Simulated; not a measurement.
## SiH3O (SMILES O[SiH2]): the energy, rung by rung

SiH3O has 5 atoms, charge 0, and is taken as a doublet. SMILES: `O[SiH2]`. The shape is that of a GFN2-xTB optimisation. This is one conformer, not always the lowest.

```xyz
5

O     0.5573   -0.4338    0.7985
Si    0.0019    0.3419   -0.5339
H     0.7257   -1.3707    0.8148
H    -1.2448   -0.2536   -1.0008
H    -0.0401    1.7160   -0.0786
```

Quantity: the energy change with the Si2–H5 bond stretched from 1.448 to 1.810 Å, in eV. The values are calculated.

```tsv
level	kind	program	value (eV)	less FCI/STO-3G	CPU time (all runs)
USVWN5/STO-3G	LDA	unnamed code	0.91	-0.05	2.2 s
UBLYP/STO-3G	GGA	unnamed code	0.82	-0.14	3.2 s
UBHLYP/STO-3G	global hybrid	unnamed code	1.14	+0.18	3.1 s
UPBE0/STO-3G	global hybrid	unnamed code	1.01	+0.05	3.4 s
U-wB97X/STO-3G	range-separated hybrid	unnamed code	1.07	+0.11	17 s
UCAM-B3LYP/STO-3G	range-separated hybrid	unnamed code	1.05	+0.09	3.9 s
RPA@PBE/STO-3G	RPA	unnamed code	0.90	-0.06	3.6 s
UCCSD/STO-3G	coupled cluster or CI	unnamed code	0.98	+0.02	0.4 s
FCI/STO-3G	exact in the basis	unnamed code	0.96	0.00	3 s
```

FCI/STO-3G is exact within its basis and frozen core, so for wave-function methods in that basis the difference is their error; functionals converge differently with the basis, so for them it is only a difference. The first shape isn't each level's own minimum. The values span 0.82 to 1.14 eV. All rows use very small basis sets, so none should be taken for the real molecule's value. In so small a basis fixed costs decide the times, and correlated methods can beat functionals. CPU times are rough (shared hosts).

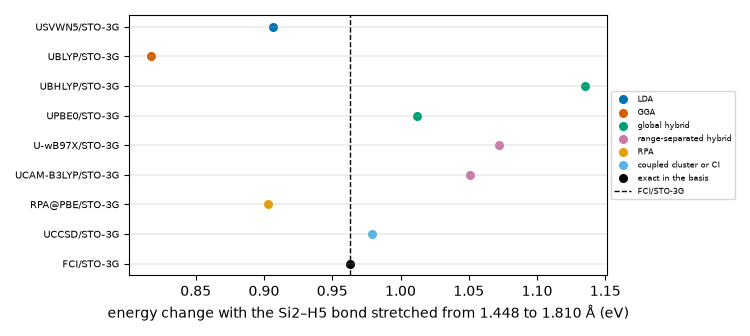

The values of the table, level by level.

Hardware used for the timed run behind this: one thread of Arm Neoverse V1. The machine was shared, and the program was a development build.
